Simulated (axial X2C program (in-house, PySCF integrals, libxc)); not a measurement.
RbSe⁻: relativistic diatomic calculation

System: RbSe⁻. The reference is closed-shell RbSe⁻; the roots are vertical excitation energies. The distance is the PBE0 minimum at charge −1.
Method: EOM-EE-CCSD, two-component X2C with atomic mean-field Coulomb and Gaunt terms, Rb dyall-acv3z, Se dyall-acv3z (cores contracted) (axial X2C program (in-house, PySCF integrals, libxc)).

**Log**
```
two-component X2C + atomic mean field  HF
basis functions 255  fitting functions 1369  grid points 5805
iter        total energy     max residual
   1      -5405.397784804     2.58e-01
   2      -5405.426286633     7.64e-03
   3      -5405.427179181     1.21e-02
   4      -5405.427699273     2.92e-03
   5      -5405.427824602     7.70e-04
   6      -5405.427908463     1.55e-03
   7      -5405.427923453     5.69e-04
   8      -5405.427929253     1.73e-04
   9      -5405.427930889     2.16e-04
  10      -5405.427931697     7.88e-05
  11      -5405.427931979     2.29e-05
  12      -5405.427932056     2.83e-05
  13      -5405.427932069     1.12e-05
  14      -5405.427932071     2.17e-06
  15      -5405.427932071     1.83e-06
converged
one-electron -7979.02923147  Coulomb 2535.22764051  exact exchange -186.80071635  xc functional 0.00000000  nuclear repulsion 227.28061841  atomic mean-field constant -2.10624318
correlated 16  virtual 326  natural virtual 88  E(MP2) -0.387905711  MP2 remainder -0.080657960
iter   CCSD correlation   residual
   1     -0.315077987   2.25e-01
   2     -0.319951896   2.30e-01
   3     -0.322860601   6.04e-02
   4     -0.324532923   4.88e-02
   5     -0.324816403   3.39e-02
   6     -0.324795271   2.66e-02
   7     -0.324821670   2.03e-02
   8     -0.324954683   1.27e-02
   9     -0.324920683   8.22e-03
  10     -0.324988744   5.21e-03
  11     -0.324996054   3.95e-03
  12     -0.325014218   2.37e-03
  13     -0.325027818   1.88e-03
  14     -0.325031696   1.27e-03
  15     -0.325031669   1.00e-03
  16     -0.325031742   8.85e-04
  17     -0.325031642   6.89e-04
  18     -0.325031109   5.35e-04
  19     -0.325029515   3.54e-04
  20     -0.325029057   2.93e-04
  21     -0.325029542   1.78e-04
  22     -0.325029021   1.45e-04
  23     -0.325029047   9.16e-05
  24     -0.325029171   7.10e-05
  25     -0.325029273   6.51e-05
  26     -0.325029336   4.66e-05
  27     -0.325029492   3.15e-05
  28     -0.325029618   2.16e-05
  29     -0.325029719   1.64e-05
  30     -0.325029749   1.23e-05
  31     -0.325029826   8.69e-06
  32     -0.325029877   6.95e-06
  33     -0.325029893   5.92e-06
(T) -0.013529775176402303  T1 0.0753  D1 0.2106  max T2 0.049
EOM-EE-CCSD roots
2*Omega      energy/Eh   energy/eV  one-particle weight
    0       0.01130660      0.3077      0.936
    0       0.02268709      0.6173      0.879
    0       0.02693050      0.7328      0.897
    0       0.03309603      0.9006      0.866
    0       0.03608611      0.9820      0.887
    2       0.01145292      0.3116      0.936
    2       0.01721178      0.4684      0.890
    2       0.02781463      0.7569      0.888
    2       0.03614286      0.9835      0.886
    4       0.01631028      0.4438      0.896
    4       0.03672793      0.9994      0.888
    4       0.03884765      1.0571      0.894
    6       0.03880362      1.0559      0.894
```

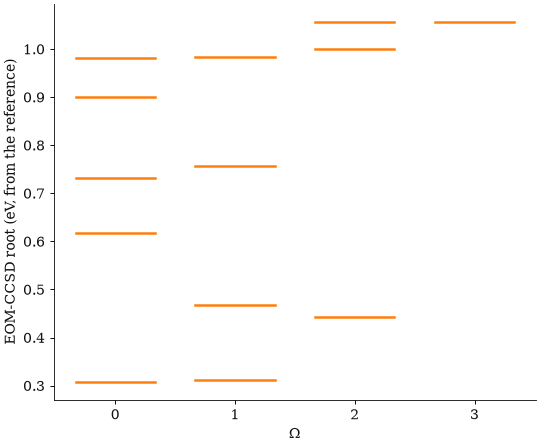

*EOM-CCSD roots by Ω at 2.93 Å.*

The lowest has Ω = 0 and lies at 0.308 eV, with one-particle weight 0.94.

**The input**
```
{"zs": [37, 34], "q": -1, "bas": ["dyall-acv3z", "dyall-acv3z"], "r0": 3.09, "eom": "ee", "thr": -2.0, "nmax": 88}
```

The line is the task of a batch: nuclear charges, charge, bases, a first guess of the distance and further settings. This report covers the levels named above. The log is that of the reference distance 2.929 Å.

The run was one of a batch that the task file lists, launched with:
```bash
python <driver script> task.json out
```

**Key numbers**

| quantity | value |
| --- | --- |
| outcome | converged |
| HF energy of the reference RbSe⁻ | −5405.42793 hartree |
| MP2 energy of the reference RbSe⁻ | −5405.81584 hartree |
| CCSD energy of the reference RbSe⁻ (with the MP2 share of the virtual spinors left out of the coupled-cluster step) | −5405.83362 hartree |
| CCSD(T) energy of the reference RbSe⁻ | −5405.84715 hartree |
| T1 diagnostic (spinor form; for a closed shell √2 times the usual value) | 0.075 |
| hardware | 1 thread of Arm Neoverse V2, 240 GiB of memory available, shared host |
| wall time | 1.8 min |
| peak memory | 1.1 GiB |
